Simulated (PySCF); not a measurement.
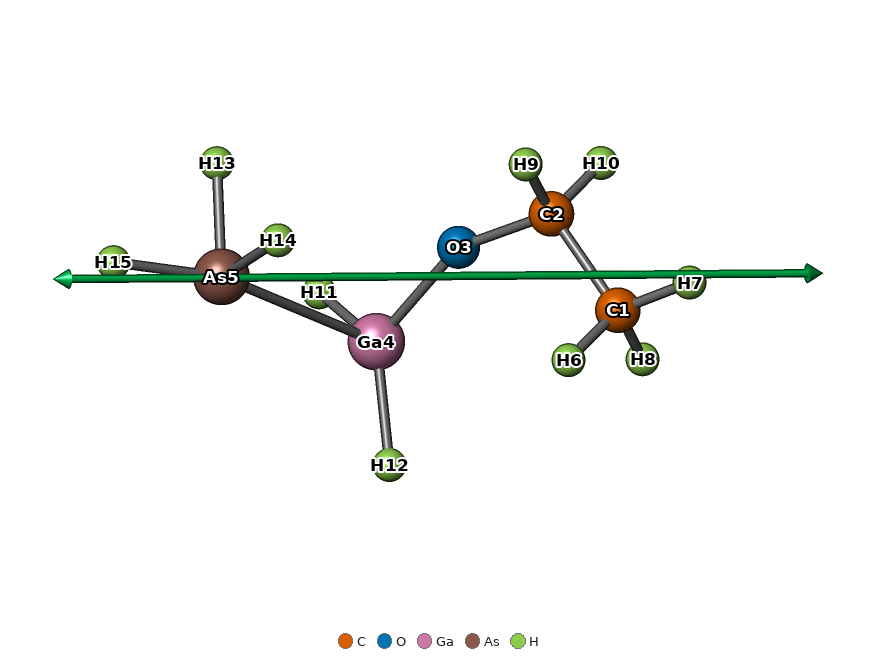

The double arrow shows the direction of the transition dipole to excited singlet state 2 (its length means nothing). The computed structure is the end point of a GFN2-xTB optimisation. No frequency run is at hand to confirm it as a minimum. Properties computed with TDDFT PBE0/def2-SVPD, vertical, gas phase, core orbitals frozen in the response (PySCF 2.14.0).

Where does the transition lie, and how strong is it?

5.81 eV (213 nm), oscillator strength 0.18, mainly HOMO−1 → LUMO (weight 0.92); transition dipole 2.85 D.

The geometry is semi-empirical. Around As, Ga such bond lengths and angles can be off by a tenth of an ångström or more and by several degrees, and values that hang on the shape move with them.

Time and hardware: the TDDFT PBE0/def2-SVPD run behind this (15 atoms in its input) needed 75 s of wall time on one thread of Arm Neoverse V1, with a peak memory of 0.86 GiB. The host was shared with other jobs, which can slow a run.
